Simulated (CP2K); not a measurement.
# Core excitations of indole at the N K edge

The N K edge of one free molecule of indole (C₈H₇N), computed by linear-response time-dependent DFT in CP2K (PBE with 45 % exact exchange, aug-cc-pVDZ basis) at a relaxed geometry; the core level is corrected by the GW2X method. Each line is drawn as a Gaussian of 0.5 eV full width. The dashed line marks the ionisation threshold.

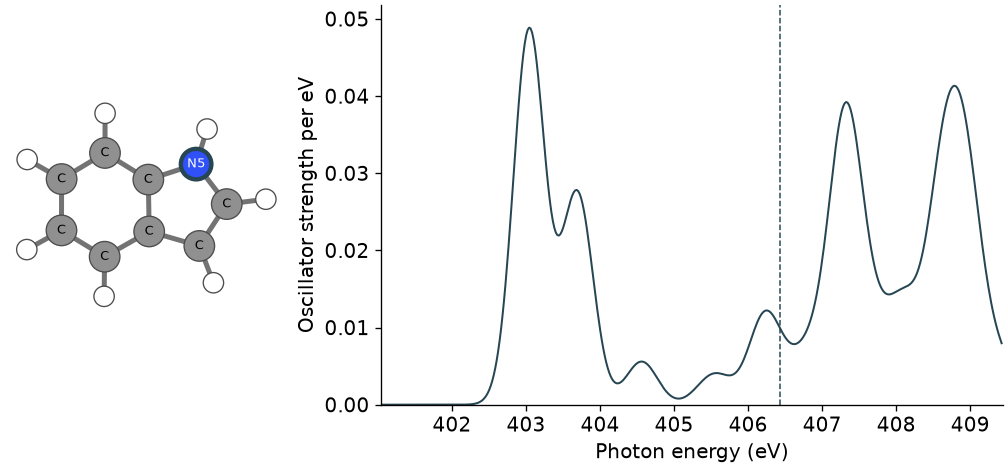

The first maximum lies at 403.0 eV, 3.4 eV below the threshold at 406.4 eV. N 1s lines computed in this way usually lie within about 1 eV of measured ones; vibrations are left out. Above the threshold the continuum is cut into single lines by the finite basis, so their positions mean little.

Run time: 48 s on 2 threads of Intel Xeon 6975P-C (Granite Rapids), shared host (CP2K, core-level spectrum, PBEh(45%), all-electron, C8H7N, 16 atoms, basis aug-cc-pVDZ).
